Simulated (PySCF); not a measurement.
**Atomic calculation for Cm²⁺**

- system: Cm²⁺, configuration 1s2 2s2 2p6 3s2 3p6 3d10 4s2 4p6 4d10 4f14 5s2 5p6 5d10 5f7 6s2 6p6 7s1, multiplicity 9.
- method: unrestricted PBE0, cc-pVDZ-X2C, spin-free X2C-1e, Gaussian nucleus (PySCF)

**Log (extracts)**
```
damping factor = 0
level_shift factor = 0
DIIS = <class 'pyscf.scf.diis.CDIIS'>
diis_start_cycle = 1
diis_space = 10
diis_damp = 0
SCF conv_tol = 1e-09
SCF conv_tol_grad = None
number electrons alpha = 51  beta = 43
XC functionals = PBE0
    C. Adamo and V. Barone.,  J. Chem. Phys. 110, 6158 (1999)
    M. Ernzerhof and G. E. Scuseria.,  J. Chem. Phys. 110, 5029 (1999)
cycle= 1 E= -31226.9229468945  delta_E= -0.012  |g|= 0.0475  |ddm|= 0.297
cycle= 2 E= -31226.9230334216  delta_E= -8.65e-05  |g|= 0.0356  |ddm|= 0.09
cycle= 3 E= -31226.9232170215  delta_E= -0.000184  |g|= 0.00699  |ddm|= 0.0381
cycle= 4 E= -31226.9232255763  delta_E= -8.55e-06  |g|= 0.000257  |ddm|= 0.00855
cycle= 5 E= -31226.9232256054  delta_E= -2.91e-08  |g|= 8.71e-06  |ddm|= 0.000777
cycle= 6 E= -31226.9232256054  delta_E= 3.27e-11  |g|= 2.04e-06  |ddm|= 2.06e-05
converged SCF energy = -31226.9232256054  <S^2> = 20.002568  2S+1 = 9.0005706
```

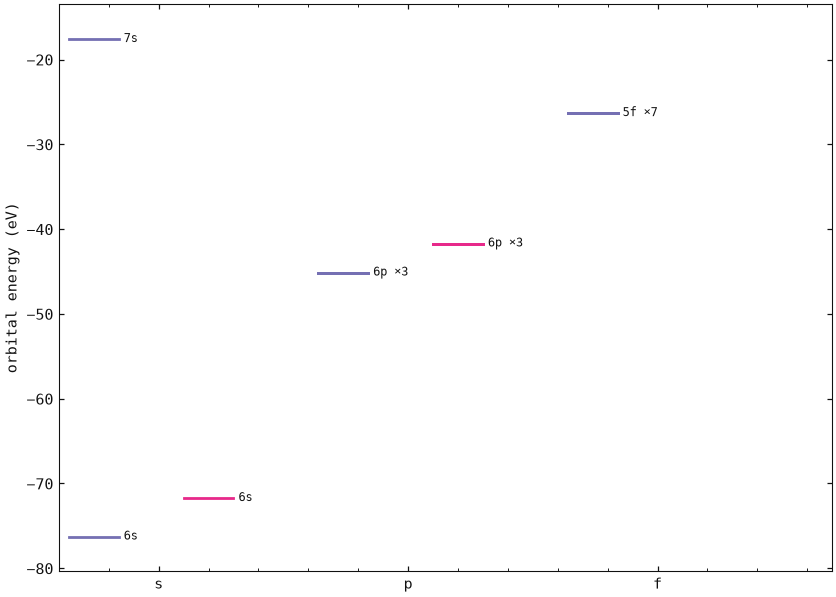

Fig. 1: Orbital energies of the mean field, from the top down to −76.3 eV, by angular momentum, α spin at the left of each column and β at the right; ×n counts the orbitals under one label. The highest filled orbital is 7s α at −17.6 eV, the lowest empty one f β at −16.8 eV.

**Input file**
```python
from pyscf import gto, scf, dft, mp, cc
import basis_set_exchange as bse
mol = gto.M(atom="Cm 0 0 0", charge=2, spin=8, symmetry="D2h",
            basis=gto.basis.parse(bse.get_basis("cc-pVDZ-X2C", elements=["Cm"], fmt="nwchem")),
            nucmod="G")
mf = dft.UKS(mol, xc="PBE0").sfx2c1e()
mf.irrep_nelec = {'Ag': (13, 12), 'B1g': (3, 3), 'B2g': (3, 3), 'B3g': (3, 3), 'Au': (2, 1), 'B1u': (9, 7), 'B2u': (9, 7), 'B3u': (9, 7)}
mf.kernel()
```

The script is an equivalent of what the driver set up; the driver started from orbitals of its own, so the log can be shorter than this script's would be, and it computed the properties (radii, ⟨L²⟩, response) afterwards. It held the occupations shell by shell, which the script's counts by irreducible representation don't always enforce.

**Summary**

- outcome: converged
- total energy: −31226.9232 hartree
- ⟨S²⟩: 20.003
- SCF iterations: 6
- hardware: 1 CPU thread, shared host
- CPU time: 2.6 s (integrals apart)

**Remarks**

This is not the ground configuration of the species.
